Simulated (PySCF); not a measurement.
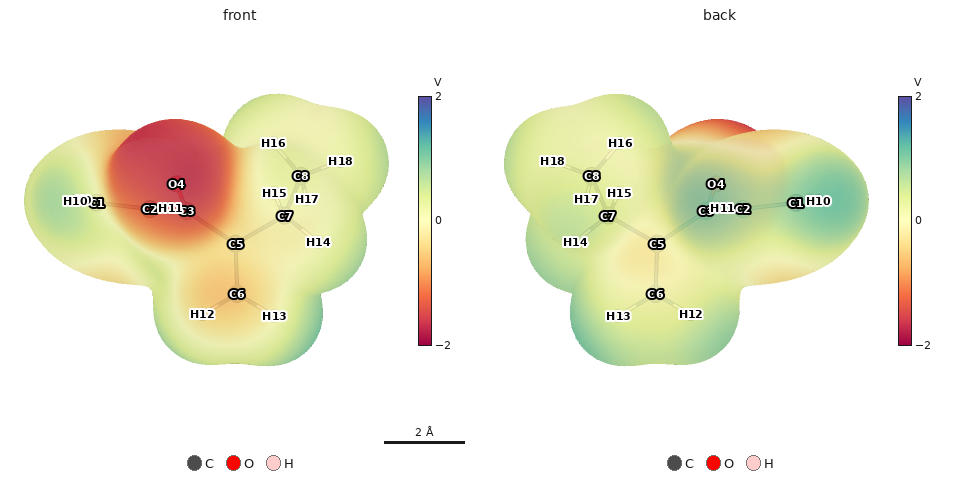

C7H10O (SMILES C=CC(=O)C(=C)CC). The molecular electrostatic potential painted on the density surface at 0.002 e/bohr³, seen from the front and from behind; the colour scale runs from red (negative) to blue (positive).

Geometry: GFN2-xTB, MD frame at 250 fs, 200 K.

Level of theory: PBE0/pcSseg-1, SCF density, gas phase, non-relativistic (PySCF 2.14.0).

Input file:

```
{"job": {"kind": "nmr", "xc": "PBE0", "basis": "pcSseg-1", "pop": false}, "charge": 0, "multiplicity": 1}
C      2.627200    -0.034400     1.732600
C      1.354200    -0.256300     1.344900
C      0.853400     0.083500    -0.048100
O      1.305100     1.070500    -0.626500
C     -0.242500    -0.767800    -0.575000
C     -0.256100    -2.114400    -0.581500
C     -1.362100     0.017900    -1.160400
C     -2.242100     0.562100     0.022800
H      3.255600     0.379600     0.984300
H      2.855400    -0.283400     2.753600
H      0.556000    -0.573300     2.048600
H      0.533700    -2.697100    -0.132700
H     -1.077900    -2.676100    -1.020900
H     -2.014700    -0.565400    -1.801800
H     -0.902000     0.875000    -1.705000
H     -1.726600     1.310500     0.631100
H     -2.579500    -0.312500     0.628200
H     -3.170500     0.934900    -0.330500
```

Command:

```sh
OMP_NUM_THREADS=1 python probes_run.py task.json out
```

> Describe the electrostatic potential map.

The most negative region (about −1.7 V) lies over O4, the most positive (about +1.1 V) over H10 and H13. O4 is a likely acceptor of a hydrogen bond.

> How polar is the molecule by this calculation?

Its dipole moment is 2.73 D.

Cost: the PBE0/pcSseg-1 NMR shielding run behind this (18 atoms in its input) took 32 s of wall time on one thread of Arm Neoverse V1, with a peak memory of 0.84 GiB. The host was shared with other jobs.
